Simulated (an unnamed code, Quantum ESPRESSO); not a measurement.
# Are band offsets transitive? AlP, BeTe and GaP

How the rows were computed: Quantum ESPRESSO 7.5, LDA with GBRV files. Each pair is a 5 + 5 layer (110) superlattice with atoms on ideal cubic sites at the pair's mean lattice constant; bulk valence tops are placed on the mean potential of each half. An offset X/Y is the valence top of Y less that of X.

| interface | a (Å) | valence offset (eV) |
| --- | --- | --- |
| AlP/BeTe | 5.473 | −0.094 |
| BeTe/GaP | 5.473 | +0.534 |

One more run was made and is withheld. What is the offset AlP/GaP, computed at a = 5.4 Å?

**Fit.** If offsets were properties of the bulk crystals alone, they would add: −0.094 + (+0.534) = +0.440 eV.

**Check.** +0.527 eV; the sum misses by −0.087 eV. The rule holds roughly. The three lattice constants differ by up to 1.4 %, so strain shifts of the valence tops enter the miss along with interface dipoles.

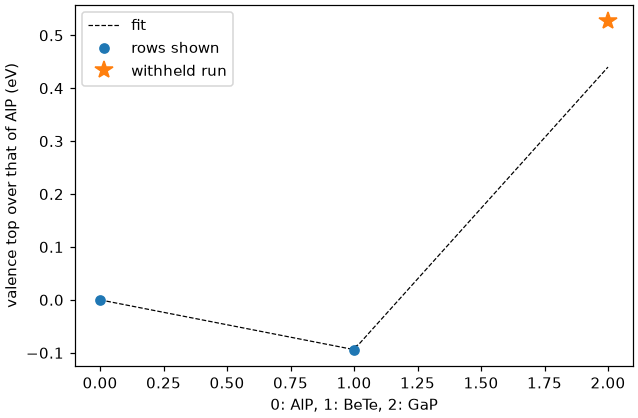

The rows shown, the fit and the withheld run.

**Limits.** No interface relaxation, no spin-orbit coupling, thickness untested.

Measured cost of this study's runs, whether or not they are used above (LDA), on shared hosts:

| program | run | formula | atoms | k-mesh | cutoff | hardware | runs | wall time |
| --- | --- | --- | --- | --- | --- | --- | --- | --- |
| Quantum ESPRESSO's pw.x | SCF | various | 4 to 20 | 6×8×1 to 6×8×8 | 40 Ry | 4 MPI ranks of Arm Neoverse V1 | 9 | 6.7 s to 12 min each |
| Quantum ESPRESSO's pw.x | bands at fixed density | AlP; BeTe; GaP | 4 | – | 40 Ry | 4 MPI ranks of Arm Neoverse V1 | 6 | 9.4 to 29 s each |
| Quantum ESPRESSO's average.x | – | various | 4 to 20 | – | – | 1 thread of Arm Neoverse V1 | 9 | 0.46 to 0.56 s each |

Each time is that of one step. Some steps read the files of earlier runs, which need not all be listed here.
